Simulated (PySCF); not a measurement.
**C₂H₄F₂: NMR shielding calculation**

System: C₂H₄F₂, SMILES FCCF.
Method: GIAO PBE0/pcSseg-1 NMR shielding, non-relativistic, gas phase (PySCF 2.14.0).

The geometry comes from this level: PBE0-D3(BJ)/def2-SVP. Figures and captions count atoms from 1; the log counts them from 0 in places.

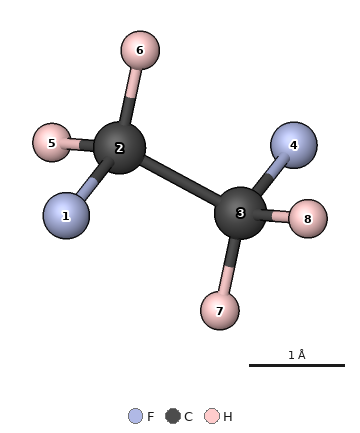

*The structure (ball-and-stick view, seen at a tilt; atoms are numbered from 1 in the order of the input).*

Bond lengths as drawn: C–C 1.51 Å, C–F 1.37 Å and C–H 1.10 Å.

## Input
```
{"job": {"xc": "PBE0", "basis": "pcSseg-1", "kind": "nmr", "pop": true}, "charge": 0, "multiplicity": 1}
F     -1.229920    -0.836236     0.943291
C     -0.750905     0.069676     0.036508
C      0.753137    -0.067527    -0.042886
F      1.232499     0.840525    -0.947333
H     -1.204166    -0.121527    -0.950894
H     -1.024500     1.090101     0.354390
H      1.026988    -1.087111    -0.362904
H      1.205923     0.121511     0.945262
```

The first line tells a small driver script what to run in PySCF; the rest is the geometry in Å.

Command:
```bash
OMP_NUM_THREADS=1 python <driver script> task.json out
```

## The program's output
```
coarse grid: 6824 points
cycle   1  E = -277.8927315310  dE =  3.096e-01  |g| = 5.627e-01  |ddm| = 2.213e+00
cycle   2  E = -277.8525770751  dE =  4.015e-02  |g| = 7.847e-01  |ddm| = 7.036e-01
cycle   3  E = -277.9404536842  dE = -8.788e-02  |g| = 3.960e-02  |ddm| = 4.218e-01
cycle   4  E = -277.9407238885  dE = -2.702e-04  |g| = 1.271e-02  |ddm| = 2.962e-02
cycle   5  E = -277.9407607149  dE = -3.683e-05  |g| = 3.456e-03  |ddm| = 1.124e-02
cycle   6  E = -277.9407631363  dE = -2.421e-06  |g| = 1.470e-04  |ddm| = 2.440e-03
final grid: 67112 points
cycle   7  E = -277.9777413499  dE = -2.516e-05  |g| = 6.853e-03  |ddm| = 1.358e-02
cycle   8  E = -277.9777349695  dE =  6.380e-06  |g| = 9.414e-03  |ddm| = 9.025e-03
cycle   9  E = -277.9777511691  dE = -1.620e-05  |g| = 7.940e-04  |ddm| = 4.853e-03
cycle  10  E = -277.9777512769  dE = -1.078e-07  |g| = 1.433e-04  |ddm| = 6.320e-04
cycle  11  E = -277.9777512800  dE = -3.115e-09  |g| = 1.234e-05  |ddm| = 7.694e-05
cycle  12  E = -277.9777512800  dE = -2.353e-11  |g| = 7.463e-07  |ddm| = 7.324e-06
```

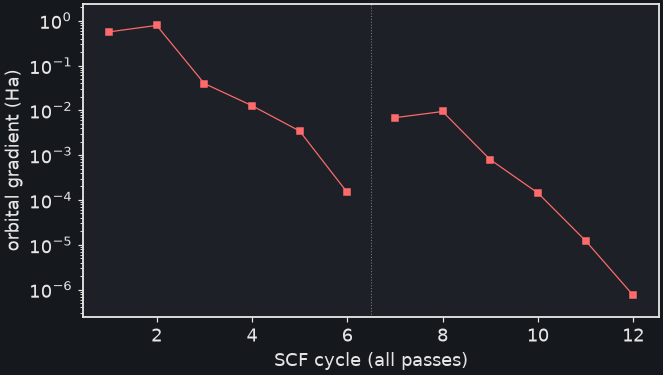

*Convergence of the self-consistent field: orbital gradient against the SCF cycle. The dotted line marks the change from a coarse to the final integration grid.*

The first 6 cycles use a coarse grid, the final grid takes over at cycle 7, and the field converges after 12 cycles in all.

```
converged SCF energy = -277.9777512800

GIAO shielding tensors (ppm)
atom      isotropic    diamagn.    paramagn.     s11        s22        s33       span
  0 F      441.432     471.038     -29.606    408.982    447.346    467.968     58.986
  1 C      103.869     243.259    -139.389     71.755     77.920    161.932     90.177
  2 C      103.870     243.275    -139.405     71.755     77.921    161.933     90.178
  3 F      441.432     471.016     -29.583    408.981    447.347    467.970     58.989
  4 H       26.756      28.217      -1.461     23.732     26.728     29.807      6.075
  5 H       26.756      28.218      -1.462     23.730     26.731     29.807      6.077
  6 H       26.756      28.221      -1.465     23.732     26.729     29.807      6.075
  7 H       26.756      28.222      -1.465     23.730     26.731     29.807      6.077
```

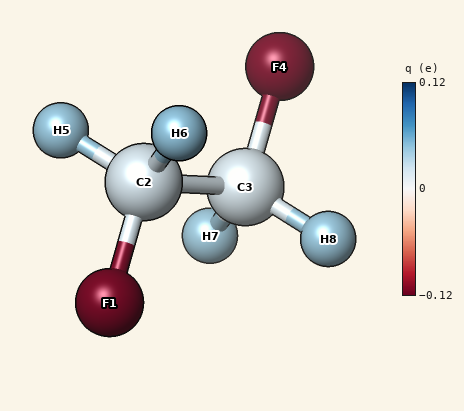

*Hirshfeld charges, as the colour of each atom (ball-and-stick view, seen at a tilt; atoms are numbered from 1 in the order of the input).*

By element: F −0.11, C +0.02 and H +0.05 e.

## Key numbers

| quantity | value |
| --- | --- |
| outcome | converged |
| total energy | −277.977751 hartree |
| HOMO | −9.54 eV |
| LUMO | 1.71 eV |
| dipole moment | 0.00 D |
| isotropic shielding, F | 441.4 ppm |
| isotropic shielding, C | 103.9 ppm |
| isotropic shielding, H | 26.8 ppm |
| hardware | 1 CPU thread, shared host |
| wall time | 4 s |
| peak memory | 0.4 GiB |

Hardware: one thread of Arm Neoverse V1. The machine was shared with other jobs.
